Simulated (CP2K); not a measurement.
# PM3 run of C2H7NSi (SMILES NC1C[SiH2]1)

What is the energy change on altering one bond length of C2H7NSi at PM3? 

The calculation is run with CP2K 2026.2.

3 further runs of the same task are left out: 2 that didn't finish, 1 set aside as unsound or not needed.

## 1. The molecule

C2H7NSi: 11 atoms, total charge 0, spin state singlet. As SMILES, `NC1C[SiH2]1`. Geometry: relaxed at PBE0-D4/def2-TZVP. This is one conformer, not always the lowest.

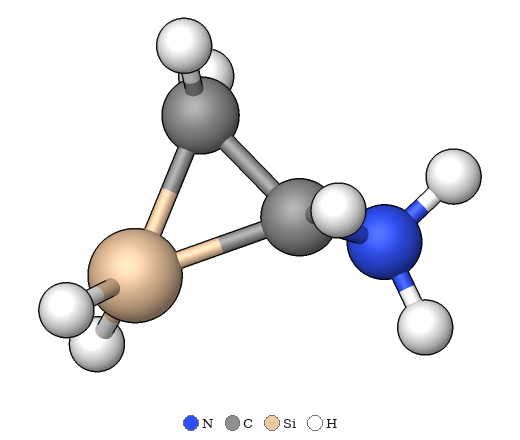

The structure, seen from a chosen angle (nitrogen blue, carbon grey, silicon light orange, hydrogen white).

## 2. The energy at PM3

File molecule.pdb:

```
HETATM    1 N    MOL A   1      -1.337   0.826  -0.314  1.00  0.00           N
HETATM    2 C    MOL A   1       0.048   0.587  -0.015  1.00  0.00           C
HETATM    3 C    MOL A   1       0.296  -0.520   1.025  1.00  0.00           C
HETATM    4 Si   MOL A   1       0.845  -0.956  -0.685  1.00  0.00          SI
HETATM    5 H    MOL A   1      -1.450   1.288  -1.206  1.00  0.00           H
HETATM    6 H    MOL A   1      -1.774   1.402   0.398  1.00  0.00           H
HETATM    7 H    MOL A   1       0.701   1.454   0.119  1.00  0.00           H
HETATM    8 H    MOL A   1       1.025  -0.312   1.801  1.00  0.00           H
HETATM    9 H    MOL A   1      -0.608  -0.997   1.391  1.00  0.00           H
HETATM   10 H    MOL A   1       2.289  -0.940  -1.006  1.00  0.00           H
HETATM   11 H    MOL A   1       0.030  -1.890  -1.487  1.00  0.00           H
END
```

File gas.inp:

```
&GLOBAL
 PROJECT gas
 RUN_TYPE ENERGY
 PRINT_LEVEL MEDIUM
&END GLOBAL
&FORCE_EVAL
 METHOD QUICKSTEP
 &DFT
  ! Quickstep
  &QS
   METHOD PM3
   EPS_DEFAULT 1.0E-10
   &SE
    &COULOMB
     CUTOFF [angstrom] 50
     RC_RANGE [angstrom] 0
    &END COULOMB
    &EXCHANGE
     CUTOFF [angstrom] 50
     RC_RANGE [angstrom] 0
    &END EXCHANGE
   &END SE
  &END QS
  &POISSON
   PERIODIC NONE
   POISSON_SOLVER ANALYTIC
  &END POISSON
  &SCF
   SCF_GUESS ATOMIC
   EPS_SCF 1.0E-06
   MAX_SCF 80
   ADDED_MOS 8
   &DIAGONALIZATION
    ALGORITHM STANDARD
   &END DIAGONALIZATION
   &MIXING
    METHOD DIRECT_P_MIXING
    ALPHA 0.4
   &END MIXING
  &END SCF
  ! extra output
  &PRINT
   &MOMENTS
    PERIODIC F
    REFERENCE COM
    MAX_MOMENT 1
   &END MOMENTS
   &MO ON
    ENERGIES T
    OCCUPATION_NUMBERS T
    NDIGITS 6
    &EACH
     QS_SCF 0
    &END EACH
    ADD_LAST NUMERIC
   &END MO
   &HIRSHFELD OFF
   &END HIRSHFELD
  &END PRINT
 &END DFT
 &SUBSYS
  ! box in angstrom
  &CELL
   ABC 20.1 19.3 19.3
   PERIODIC NONE
  &END CELL
  &TOPOLOGY
   COORD_FILE_NAME molecule.pdb
   COORD_FILE_FORMAT PDB
   CONN_FILE_FORMAT OFF
   &CENTER_COORDINATES
   &END CENTER_COORDINATES
  &END TOPOLOGY
 &END SUBSYS
&END FORCE_EVAL
```

On the command line:

```bash
$ OMP_NUM_THREADS=1 cp2k.psmp gas.inp > gas.out
```

What it wrote, shortened:

```text
CP2K| version string:                                       CP2K version 2026.2
[...]
 GLOBAL| Method name                                                        CP2K
[...]
 GLOBAL| Run type                                                         ENERGY
[...]
                             - Atoms:                                         11
[...]
                             - Spherical basis functions:                     23
[...]
 Number of electrons:                                                         24
[...]
     1 P_Mix/Diag. 0.40E+00    0.0     0.78298247       -14.9707517789 -1.50E+01
[...]
    17 DIIS/Diag.  0.26E-06    0.0     0.00000032       -21.2556410770 -8.60E-12
  *** SCF run converged in    17 steps ***
  Core-core repulsion energy [eV]:                           1433.60008731000471
  Core Hamiltonian energy [eV]:                              -861.98896217301456
  Two-electron integral energy [eV]:                        -2300.01306720033199
  Electronic energy [eV]:                                   -2011.99549577318089
  Total energy [eV]:                                         -578.39540846317595
  Atomic reference energy [eV]:                               579.61192581010710
  Heat of formation [kcal/mol]:                                28.05355868991990
[...]
 SE_DIPOLE| Moment [Debye]         -0.57305834      -1.01240743      -0.04368103
 SE_DIPOLE| Derivative [a.u.]       0.00000000       0.00000000       0.00000000
 ENERGY| Total FORCE_EVAL ( QS ) energy [hartree]            -21.255641076990564
[...]
```

It took 0.24 s on 1 thread of Arm Neoverse V2, shared host.

## 3. The distorted shape at the same level

File molecule.pdb:

```
HETATM    1 N    MOL A   1      -1.533   0.566  -0.354  1.00  0.00           N
HETATM    2 C    MOL A   1      -0.148   0.327  -0.055  1.00  0.00           C
HETATM    3 C    MOL A   1       0.100  -0.780   0.985  1.00  0.00           C
HETATM    4 Si   MOL A   1       0.649  -1.216  -0.725  1.00  0.00          SI
HETATM    5 H    MOL A   1      -1.646   1.028  -1.246  1.00  0.00           H
HETATM    6 H    MOL A   1      -1.970   1.141   0.357  1.00  0.00           H
HETATM    7 H    MOL A   1       0.701   1.454   0.119  1.00  0.00           H
HETATM    8 H    MOL A   1       0.829  -0.572   1.761  1.00  0.00           H
HETATM    9 H    MOL A   1      -0.804  -1.257   1.350  1.00  0.00           H
HETATM   10 H    MOL A   1       2.093  -1.200  -1.046  1.00  0.00           H
HETATM   11 H    MOL A   1      -0.166  -2.150  -1.527  1.00  0.00           H
END
```

File calc.inp:

```
&GLOBAL
 PROJECT_NAME calc
 RUN_TYPE ENERGY
 PRINT_LEVEL MEDIUM
&END

&FORCE_EVAL
 METHOD QUICKSTEP
 &DFT
  &QS
   METHOD PM3
   EPS_DEFAULT 1.0E-10
   &SE
    &COULOMB
     CUTOFF [angstrom] 50
     RC_RANGE [angstrom] 0
    &END
    &EXCHANGE
     CUTOFF [angstrom] 50
     RC_RANGE [angstrom] 0
    &END
   &END
  &END
  &POISSON
   PERIODIC NONE
   POISSON_SOLVER ANALYTIC
  &END
  &SCF
   SCF_GUESS ATOMIC
   EPS_SCF 1.0E-06
   MAX_SCF 80
   ADDED_MOS 8
   &DIAGONALIZATION
    ALGORITHM STANDARD
   &END
   &MIXING
    METHOD DIRECT_P_MIXING
    ALPHA 0.4
   &END
  &END
  &PRINT
   &MOMENTS
    PERIODIC F
    REFERENCE COM
    MAX_MOMENT 1
   &END
   &MO ON
    ENERGIES T
    OCCUPATION_NUMBERS T
    NDIGITS 6
    &EACH
     QS_SCF 0
    &END
    ADD_LAST NUMERIC
   &END
   &HIRSHFELD OFF
   &END
  &END
 &END
 &SUBSYS
  &CELL
   ABC 20.1 19.6 19.3
   PERIODIC NONE
  &END
  &TOPOLOGY
   COORD_FILE_NAME molecule.pdb
   COORD_FILE_FORMAT PDB
   CONN_FILE_FORMAT OFF
   &CENTER_COORDINATES
   &END
  &END
 &END
&END
```

On the command line:

```bash
$ OMP_NUM_THREADS=1 cp2k.psmp -i calc.inp > calc.out 2>&1
```

What it wrote, shortened:

```text
CP2K| version string:                                       CP2K version 2026.2
[...]
 GLOBAL| Method name                                                        CP2K
[...]
 GLOBAL| Run type                                                         ENERGY
[...]
                             - Atoms:                                         11
[...]
                             - Spherical basis functions:                     23
[...]
 Number of electrons:                                                         24
[...]
     1 P_Mix/Diag. 0.40E+00    0.0     0.78275544       -15.0570852298 -1.51E+01
[...]
    17 DIIS/Diag.  0.15E-06    0.0     0.00000026       -21.2233806225 -3.97E-12
  *** SCF run converged in    17 steps ***
  Core-core repulsion energy [eV]:                           1418.78672365193665
  Core Hamiltonian energy [eV]:                              -859.27149638377500
  Two-electron integral energy [eV]:                        -2274.06556824001927
  Electronic energy [eV]:                                   -1996.30428050378441
  Total energy [eV]:                                         -577.51755685184798
  Atomic reference energy [eV]:                               579.61192581010710
  Heat of formation [kcal/mol]:                                48.29729936616379
[...]
 SE_DIPOLE| Moment [Debye]         -0.46437320      -0.94925541      -0.03515710
 SE_DIPOLE| Derivative [a.u.]       0.00000000       0.00000000       0.00000000
 ENERGY| Total FORCE_EVAL ( QS ) energy [hartree]            -21.223380622470668
[...]
```

Run time: 0.24 s. Hardware: 1 thread of Arm Neoverse V2, shared host.

## 4. Outcome

At PM3:

| quantity | value |
| --- | --- |
| first shape: total energy | -21.25564 Eh |
| first shape: dipole moment | 1.16 D |
| first shape: HOMO energy | -8.72 eV |
| first shape: LUMO energy | 0.28 eV |
| first shape: HOMO–LUMO gap | 8.99 eV |
| first shape: heat of formation | 28.1 kcal/mol |
| distorted shape: total energy | -21.22338 Eh |
| distorted shape: dipole moment | 1.06 D |
| distorted shape: HOMO energy | -8.62 eV |
| distorted shape: LUMO energy | 0.31 eV |
| distorted shape: HOMO–LUMO gap | 8.93 eV |
| distorted shape: heat of formation | 48.3 kcal/mol |
| energy change with the C2–H7 bond stretched from 1.094 to 1.422 Å | 0.878 eV |

With the C2–H7 bond stretched from 1.094 to 1.422 Å the energy rises by 0.88 eV (20.2 kcal/mol). The first shape isn't relaxed at this level, so the change isn't measured from a minimum.
